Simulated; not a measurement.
# Thickness series of a Pt/LiF/Al junction, part 5 of 6

How fast does the current through Pt/LiF/Al fall with each added layer? The lower electrode is Pt fcc(111), the upper one Al fcc(111); the barrier is LiF rock salt(111) (F and F faces). In the first transport cell, after relaxation, the nearest pair of electrode and barrier is Pt–F at 2.19 Å, along the normal, at the lower face and Al–F at 1.82 Å, along the normal, at the upper one. All share a net of side 2.878 Å, which strains the lower electrode by +2.5 %, the upper one by +0.8 % and the barrier by +0.0 %, against typed lattice constants near PBE's. The first steps treat the bulk electrodes alone.

PBE DFT, plane waves, PAW files (the session's first sound run).

So far, transmission at the Fermi level (a spin, zone mean): step 5 (transmission over a wide range of energy) 3.2e-7; step 6 (21 atoms, atomic planes in the barrier 5, gap between the …) 2.2e-4; step 7 (23 atoms, atomic planes in the barrier 7, gap between the …) 6.6e-6.

## Step 8: Conductance on a fine mesh, 25 atoms

Level of this step: PBE DFT, plane waves, PAW files; ballistic transmission by layer matching between semi-infinite leads.

System of this step: Pt/LiF/Al. The cell holds 25 atoms: 8 Pt, 5 F, 4 Li and 8 Al. Cell: a = 2.878 Å, b = 2.878 Å, c = 59.163 Å, α = 90.0°, β = 90.0°, γ = 120.0°. Regions: left electrode, 8 atoms (8 Pt); barrier, 9 atoms (5 F and 4 Li); right electrode, 8 atoms (8 Al). Vacuum lies along c.

Barrier layers are added or taken out in the middle, and the relaxed faces stay.

input.yaml

```yaml
crystal:
  lattice:
    - [2.878, 0.0, 0.0]
    - [-1.439, 2.4924211121, 0.0]
    - [0.0, 0.0, 59.1626719284]
  atoms:
    - { symbol: Pt, position: [0.66666667, 0.33333333, 0.1183178476] }
    - { symbol: Pt, position: [0.0, 0.0, 0.1560362721] }
    - { symbol: Pt, position: [0.33333333, 0.66666667, 0.1937546967] }
    - { symbol: Pt, position: [0.66666667, 0.33333333, 0.2314731213] }
    - { symbol: Pt, position: [0.0, 0.0, 0.2691915458] }
    - { symbol: Pt, position: [0.33333333, 0.66666667, 0.3069099704] }
    - { symbol: Pt, position: [0.66666667, 0.33333333, 0.3446283949] }
    - { symbol: Pt, position: [0.0, 0.0, 0.3821277665] }
    - { symbol: F, position: [0.0, 0.0, 0.4191096252] }
    - { symbol: Li, position: [0.33333333, 0.66666667, 0.435111098] }
    - { symbol: F, position: [0.66666667, 0.33333333, 0.4577808649] }
    - { symbol: Li, position: [0.0, 0.0, 0.4751883679] }
    - { symbol: F, position: [0.33333333, 0.66666667, 0.4977568989] }
    - { symbol: Li, position: [0.66666667, 0.33333333, 0.5151310604] }
    - { symbol: F, position: [0.0, 0.0, 0.5377246521] }
    - { symbol: Li, position: [0.33333333, 0.66666667, 0.5552046308] }
    - { symbol: F, position: [0.66666667, 0.33333333, 0.5765556018] }
    - { symbol: Al, position: [0.66666667, 0.33333333, 0.6073078737] }
    - { symbol: Al, position: [0.0, 0.0, 0.6468094372] }
    - { symbol: Al, position: [0.33333333, 0.66666667, 0.6859548897] }
    - { symbol: Al, position: [0.66666667, 0.33333333, 0.7251003423] }
    - { symbol: Al, position: [0.0, 0.0, 0.7642457948] }
    - { symbol: Al, position: [0.33333333, 0.66666667, 0.8033912473] }
    - { symbol: Al, position: [0.66666667, 0.33333333, 0.8425366999] }
    - { symbol: Al, position: [0.0, 0.0, 0.8816821524] }
kpoints:
  mp_grid: { grid: [12, 12, 1] }
scf:
  occupations: { method: fermi_dirac, width: 0.1 }
  max_iter: 150
hamiltonian:
  xc: pbe
output:
  transmission:
    kmesh: [30, 30]
    e_range: [-0.26, 0.27]
    de: 0.0375
    leads: [[3, 4], [21, 22]]
```

Run with:

```console
> dft run input.yaml --threads 4 --pin off --max-ram 10240MiB --backend cpu --events-out ev --progress --plain --runs-dir out
```

Numbers of over 12 decimals in the logs are rounded to 6 here.

The program printed:

```text
[...]
Crystal: 25 atoms, lattice volume = 424.385 Å³
Basis set: ecut = 420 eV, 8285 PW (Γ)
Bands: 133, of which v1, the nominal top of the filled ones, is band 108 counted from 1 (107 counted from 0)
Symmetry: 6 space group operations
[...]
k-points: 19 of 144 (time reversal used)
[...]
channels       : 1.983333e0 a spin
[...]
slowest decay  : 0.0625 /Å at (0.3333, 0.3000)
[...]
filled         : 47.4 meV under the level at which it is neutral
    channels       : 1.321111e0 a spin
[...]
slowest decay  : 0.0367 /Å at (0.3333, 0.3000)
  junction   : crystal 0 to crystal 1, 14.11 to 43.36 Å
    transmission   : 2.190117e-7 a spin
[...]
resistance     : 4.1903e3 Ω µm² beyond half of each lead's own
[key lines of the parts left out:]
SCF converged after 11 iterations
Free energy (F): -109355.999796 eV
Fermi energy:    8.805499 eV
```

It took 65 s on 4 threads of Intel Xeon Platinum 8559C (Emerald Rapids), shared host; peak memory 1.8 GiB; 3.9 min of CPU time.

One spin. The transmission, zone mean by energy, zero at the Fermi level:

```csv
energy (eV),"transmission, zone mean"
-0.260,2.0e-7
-0.223,1.9e-7
-0.185,1.9e-7
-0.147,1.9e-7
-0.110,1.9e-7
-0.072,2.0e-7
-0.035,2.2e-7
0.003,2.2e-7
0.040,2.3e-7
0.077,2.4e-7
0.115,2.4e-7
0.152,2.4e-7
0.190,2.5e-7
0.228,2.6e-7
0.265,2.5e-7
```

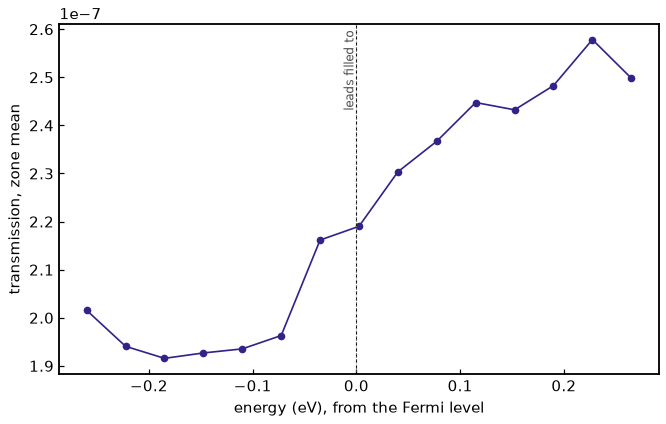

Transmission, zone mean against energy.

G = 2.4e8 S/m² (1/G = 4190 Ω µm²), 0.033 times the step before of this kind. The largest error estimate is 14 %, from the mesh across the current. In the worse lead the potential repeats within 16 meV, which the program lets pass, though it still puts 11 % of error on the junction's conductance through them.

## Step 9: Conductance, atomic planes in the barrier 11, gap between the electrodes 15.69 Å

System of this step: Pt/LiF/Al. The cell holds 27 atoms: 8 Pt, 6 F, 5 Li and 8 Al. Its edges and angles: a = 2.878 Å, b = 2.878 Å, c = 61.526 Å, α = 90.0°, β = 90.0°, γ = 120.0°. Regions: left electrode, 8 atoms (8 Pt); barrier, 11 atoms (6 F and 5 Li); right electrode, 8 atoms (8 Al). Vacuum lies along c.

Barrier layers are added or taken out in the middle, and the relaxed faces stay.

input.yaml

```yaml
crystal:
  lattice:
    - [2.878, 0.0, 0.0]
    - [-1.439, 2.4924211121, 0.0]
    - [0.0, 0.0, 61.5257883394]
  atoms:
    - { symbol: Pt, position: [0.66666667, 0.33333333, 0.1137734304] }
    - { symbol: Pt, position: [0.0, 0.0, 0.1500431449] }
    - { symbol: Pt, position: [0.33333333, 0.66666667, 0.1863128595] }
    - { symbol: Pt, position: [0.66666667, 0.33333333, 0.222582574] }
    - { symbol: Pt, position: [0.0, 0.0, 0.2588522885] }
    - { symbol: Pt, position: [0.33333333, 0.66666667, 0.295122003] }
    - { symbol: Pt, position: [0.66666667, 0.33333333, 0.3313917175] }
    - { symbol: Pt, position: [0.0, 0.0, 0.3674507925] }
    - { symbol: F, position: [0.0, 0.0, 0.4030122315] }
    - { symbol: Li, position: [0.33333333, 0.66666667, 0.418399111] }
    - { symbol: F, position: [0.66666667, 0.33333333, 0.440198165] }
    - { symbol: Li, position: [0.0, 0.0, 0.456937071] }
    - { symbol: F, position: [0.33333333, 0.66666667, 0.4786387774] }
    - { symbol: Li, position: [0.66666667, 0.33333333, 0.4953456226] }
    - { symbol: F, position: [0.0, 0.0, 0.5170473289] }
    - { symbol: Li, position: [0.33333333, 0.66666667, 0.5337541741] }
    - { symbol: F, position: [0.66666667, 0.33333333, 0.5554799786] }
    - { symbol: Li, position: [0.0, 0.0, 0.5722885767] }
    - { symbol: F, position: [0.33333333, 0.66666667, 0.5928194878] }
    - { symbol: Al, position: [0.33333333, 0.66666667, 0.6223906095] }
    - { symbol: Al, position: [0.66666667, 0.33333333, 0.6603749751] }
    - { symbol: Al, position: [0.0, 0.0, 0.6980169075] }
    - { symbol: Al, position: [0.33333333, 0.66666667, 0.7356588399] }
    - { symbol: Al, position: [0.66666667, 0.33333333, 0.7733007723] }
    - { symbol: Al, position: [0.0, 0.0, 0.8109427047] }
    - { symbol: Al, position: [0.33333333, 0.66666667, 0.8485846372] }
    - { symbol: Al, position: [0.66666667, 0.33333333, 0.8862265696] }
kpoints:
  mp_grid: { grid: [12, 12, 1] }
scf:
  occupations: { method: fermi_dirac, width: 0.1 }
  max_iter: 150
hamiltonian:
  xc: pbe
output:
  transmission:
    kmesh: [30, 30]
    e_range: [-0.26, 0.27]
    de: 0.0375
    leads: [[3, 4], [23, 24]]
```

The program printed:

```text
[...]
Crystal: 27 atoms, lattice volume = 441.336 Å³
Basis set: ecut = 420 eV, 8641 PW (Γ)
Bands: 140, of which v1, the nominal top of the filled ones, is band 113 counted from 1 (112 counted from 0)
Symmetry: 6 space group operations
[...]
k-points: 19 of 144 (time reversal used)
[...]
channels       : 1.983333e0 a spin
[...]
slowest decay  : 0.0625 /Å at (0.3333, 0.3000)
[...]
filled         : 47.5 meV under the level at which it is neutral
    channels       : 1.321111e0 a spin
[...]
slowest decay  : 0.0367 /Å at (0.3333, 0.3000)
  junction   : crystal 0 to crystal 1, 14.11 to 45.72 Å
    transmission   : 7.822181e-9 a spin
[...]
resistance     : 1.1758e5 Ω µm² beyond half of each lead's own
[key lines of the parts left out:]
SCF converged after 11 iterations
Free energy (F): -110372.152808 eV
Fermi energy:    8.637530 eV
```

Elapsed: 68 s, on 4 threads; peak memory 2 GiB; 4.1 min of CPU time.

One spin. Table of transmission, zone mean by energy, zero at the Fermi level:

| energy (eV) | transmission, zone mean |
| --- | --- |
| -0.260 | 7.4e-9 |
| -0.223 | 7.1e-9 |
| -0.185 | 7.0e-9 |
| -0.147 | 7.1e-9 |
| -0.110 | 7.0e-9 |
| -0.072 | 7.1e-9 |
| -0.035 | 7.7e-9 |
| 0.003 | 7.8e-9 |
| 0.040 | 8.2e-9 |
| 0.077 | 8.3e-9 |
| 0.115 | 8.5e-9 |
| 0.152 | 8.4e-9 |
| 0.190 | 8.5e-9 |
| 0.228 | 8.6e-9 |
| 0.265 | 8.5e-9 |

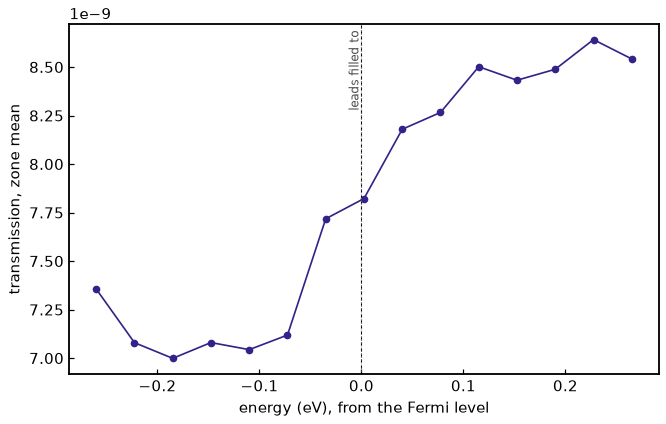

Transmission, zone mean, plotted against energy.

G = 8.5e6 S/m² (1/G = 1.2e5 Ω µm²), 0.036 times the step before of this kind. Apart from band edges and resonances, the largest error estimate is 12 %, from the mesh across the current. For edges and narrow resonances that could lie between the energies solved the program puts 26 %, while dropping every other energy moves G by 0.2 %. In the worse lead the potential repeats within 16 meV, which the program lets pass, though it still puts 9 % of error on the junction's conductance through them.

## Step 10: Conductance, atomic planes in the barrier 13, gap between the electrodes 18.05 Å

System of this step: Pt/LiF/Al. The cell holds 29 atoms: 8 Pt, 7 F, 6 Li and 8 Al. Cell: a = 2.878 Å, b = 2.878 Å, c = 63.889 Å, α = 90.0°, β = 90.0°, γ = 120.0°. Regions: left electrode, 8 atoms (8 Pt); barrier, 13 atoms (7 F and 6 Li); right electrode, 8 atoms (8 Al). Vacuum lies along c.

Barrier layers are added or taken out in the middle, and the relaxed faces stay.

input.yaml

```yaml
crystal:
  lattice:
    - [2.878, 0.0, 0.0]
    - [-1.439, 2.4924211121, 0.0]
    - [0.0, 0.0, 63.8889047504]
  atoms:
    - { symbol: Pt, position: [0.66666667, 0.33333333, 0.1095651902] }
    - { symbol: Pt, position: [0.0, 0.0, 0.1444933641] }
    - { symbol: Pt, position: [0.33333333, 0.66666667, 0.1794215381] }
    - { symbol: Pt, position: [0.66666667, 0.33333333, 0.214349712] }
    - { symbol: Pt, position: [0.0, 0.0, 0.2492778859] }
    - { symbol: Pt, position: [0.33333333, 0.66666667, 0.2842060599] }
    - { symbol: Pt, position: [0.66666667, 0.33333333, 0.3191342338] }
    - { symbol: Pt, position: [0.0, 0.0, 0.3538595594] }
    - { symbol: F, position: [0.0, 0.0, 0.3881056555] }
    - { symbol: Li, position: [0.33333333, 0.66666667, 0.4029234066] }
    - { symbol: F, position: [0.66666667, 0.33333333, 0.4239161593] }
    - { symbol: Li, position: [0.0, 0.0, 0.4400359284] }
    - { symbol: F, position: [0.33333333, 0.66666667, 0.4609349342] }
    - { symbol: Li, position: [0.66666667, 0.33333333, 0.4770238283] }
    - { symbol: F, position: [0.0, 0.0, 0.4979228341] }
    - { symbol: Li, position: [0.33333333, 0.66666667, 0.5140117281] }
    - { symbol: F, position: [0.66666667, 0.33333333, 0.5349107339] }
    - { symbol: Li, position: [0.0, 0.0, 0.550999628] }
    - { symbol: F, position: [0.33333333, 0.66666667, 0.5719218407] }
    - { symbol: Li, position: [0.66666667, 0.33333333, 0.588108724] }
    - { symbol: F, position: [0.0, 0.0, 0.6078802398] }
    - { symbol: Al, position: [0.0, 0.0, 0.6363575878] }
    - { symbol: Al, position: [0.33333333, 0.66666667, 0.6729369915] }
    - { symbol: Al, position: [0.66666667, 0.33333333, 0.7091866279] }
    - { symbol: Al, position: [0.0, 0.0, 0.7454362643] }
    - { symbol: Al, position: [0.33333333, 0.66666667, 0.7816859007] }
    - { symbol: Al, position: [0.66666667, 0.33333333, 0.8179355371] }
    - { symbol: Al, position: [0.0, 0.0, 0.8541851734] }
    - { symbol: Al, position: [0.33333333, 0.66666667, 0.8904348098] }
kpoints:
  mp_grid: { grid: [12, 12, 1] }
scf:
  occupations: { method: fermi_dirac, width: 0.1 }
  max_iter: 150
hamiltonian:
  xc: pbe
output:
  transmission:
    kmesh: [30, 30]
    e_range: [-0.26, 0.27]
    de: 0.0375
    leads: [[3, 4], [25, 26]]
```

The program printed:

```text
[...]
Crystal: 29 atoms, lattice volume = 458.287 Å³
Basis set: ecut = 420 eV, 8973 PW (Γ)
Bands: 147, of which v1, the nominal top of the filled ones, is band 118 counted from 1 (117 counted from 0)
Symmetry: 6 space group operations
[...]
k-points: 19 of 144 (time reversal used)
[...]
channels       : 1.983333e0 a spin
[...]
slowest decay  : 0.0623 /Å at (0.3333, 0.3000)
[...]
filled         : 47.7 meV under the level at which it is neutral
    channels       : 1.321111e0 a spin
[...]
slowest decay  : 0.0368 /Å at (0.3333, 0.3000)
  junction   : crystal 0 to crystal 1, 14.11 to 48.09 Å
    transmission   : 2.860582e-10 a spin
[...]
resistance     : 3.2090e6 Ω µm² beyond half of each lead's own
[key lines of the parts left out:]
SCF converged after 11 iterations
Free energy (F): -111388.306984 eV
Fermi energy:    8.481950 eV
```

It took 73 s on 4 threads; peak memory 2.1 GiB; 4.4 min of CPU time.

One spin. Transmission, zone mean against energy, zero at the Fermi level:

```
energy (eV)  transmission, zone mean
     -0.260                  2.7e-10
     -0.223                  2.6e-10
     -0.185                  2.6e-10
     -0.147                  2.6e-10
     -0.110                  2.6e-10
     -0.072                  2.7e-10
     -0.035                  2.9e-10
      0.003                  2.9e-10
      0.040                  3.0e-10
      0.077                  3.0e-10
      0.115                  3.1e-10
      0.152                  3.0e-10
      0.190                  3.0e-10
      0.228                  3.1e-10
      0.265                  3.0e-10
```

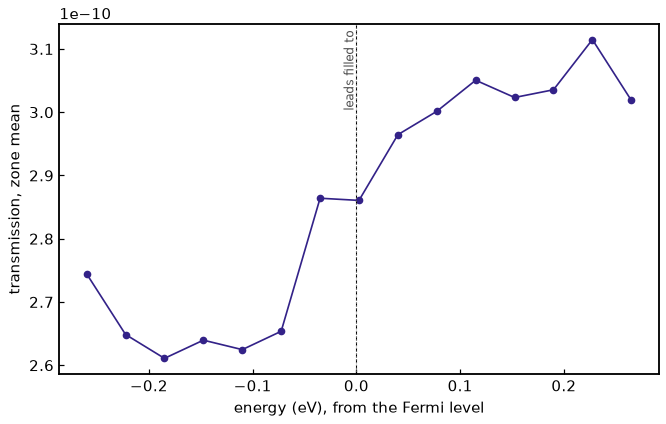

Transmission, zone mean against energy.

G = 3.1e5 S/m² (1/G = 3.2e6 Ω µm²), 0.037 times the step before of this kind. The largest error estimate is 12 %, from the mesh across the current. In the worse lead the potential repeats within 16 meV, which the program lets pass, though it still puts 8.6 % of error on the junction's conductance through them.

## Step 11: Comparing the runs

Times are for 4 threads of Intel Xeon Platinum 8559C (Emerald Rapids), shared host. The runs compared:

| no. | gap between the electrodes (Å) | junction conductance (S/m²) | resistance-area product beyond the leads (Ω um²) | time | memory (GiB) |
| --- | --- | --- | --- | --- | --- |
| 1 | 8.6 | 2.42e11 | 4.127 | 59 s | 1.6 |
| 2 | 10.96 | 7.19e9 | 139.1 | 63 s | 1.7 |
| 3 | 13.32 | 2.39e8 | 4190 | 65 s | 1.8 |
| 4 | 15.69 | 8504800 | 117580 | 68 s | 2.0 |
| 5 | 18.05 | 311630 | 3209000 | 73 s | 2.1 |

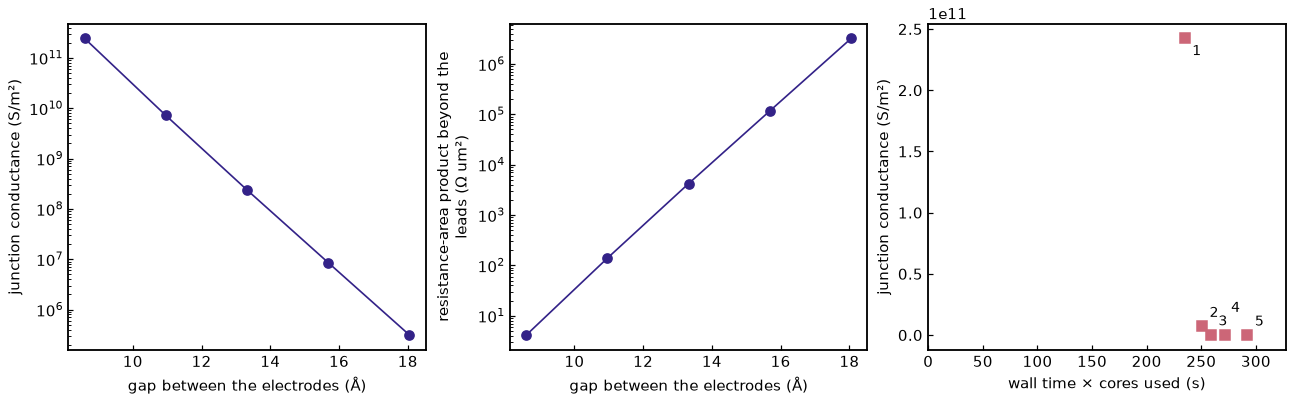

The series as plots; the last panel sets the first result against cost, with the runs numbered as in the table.

The runs together. Table of transmission, zone mean by energy, zero at the Fermi level:

```csv
energy (eV),8.6,10.96,13.32,15.69,18.05
-0.260,1.9e-4,5.7e-6,2.0e-7,7.4e-9,2.7e-10
-0.223,1.8e-4,5.6e-6,1.9e-7,7.1e-9,2.6e-10
-0.185,1.8e-4,5.6e-6,1.9e-7,7.0e-9,2.6e-10
-0.147,1.8e-4,5.7e-6,1.9e-7,7.1e-9,2.6e-10
-0.110,1.8e-4,5.8e-6,1.9e-7,7.0e-9,2.6e-10
-0.072,1.9e-4,5.8e-6,2.0e-7,7.1e-9,2.7e-10
-0.035,2.1e-4,6.3e-6,2.2e-7,7.7e-9,2.9e-10
0.003,2.2e-4,6.6e-6,2.2e-7,7.8e-9,2.9e-10
0.040,2.4e-4,7.1e-6,2.3e-7,8.2e-9,3.0e-10
0.077,2.5e-4,7.2e-6,2.4e-7,8.3e-9,3.0e-10
0.115,2.8e-4,7.7e-6,2.4e-7,8.5e-9,3.1e-10
0.152,2.8e-4,7.9e-6,2.4e-7,8.4e-9,3.0e-10
0.190,2.8e-4,8.0e-6,2.5e-7,8.5e-9,3.0e-10
0.228,3.1e-4,8.2e-6,2.6e-7,8.6e-9,3.1e-10
0.265,2.8e-4,8.3e-6,2.5e-7,8.5e-9,3.0e-10
```

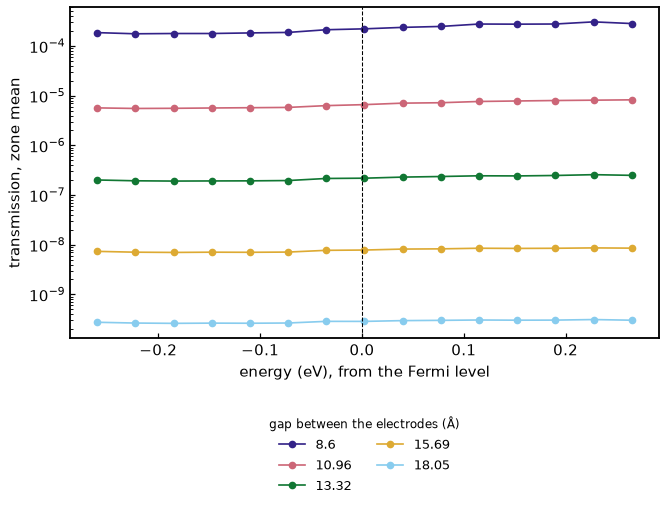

Transmission, zone mean, plotted against energy.

## Step 12: Decay with thickness

This step: Fit of the logarithm of the conductance against the barrier's thickness, from PBE DFT, plane waves, PAW files.

No new run: the logarithm is fitted against the thickness.

Numbers from this step:

* decay constant of the conductance: 1.43 Å⁻¹
* r.m.s. misfit of ln G: 0.06

From the end points alone, β = ln(2.42e+11 / 3.12e+05) / 9.45 Å = 13.56 / 9.45 Å = 1.44 Å⁻¹.

(Part 5 of 6 ends here.)

[Logs are printed without paths, hosts, clocks, repeated set-up lines and the standing remarks that a program may print on its own settings, such as how far it seeks lower states.]

[Hosts, paths, dates, database ids (printed as entryN), source tags and the programs' standing remarks are cut or masked in the printed files.]
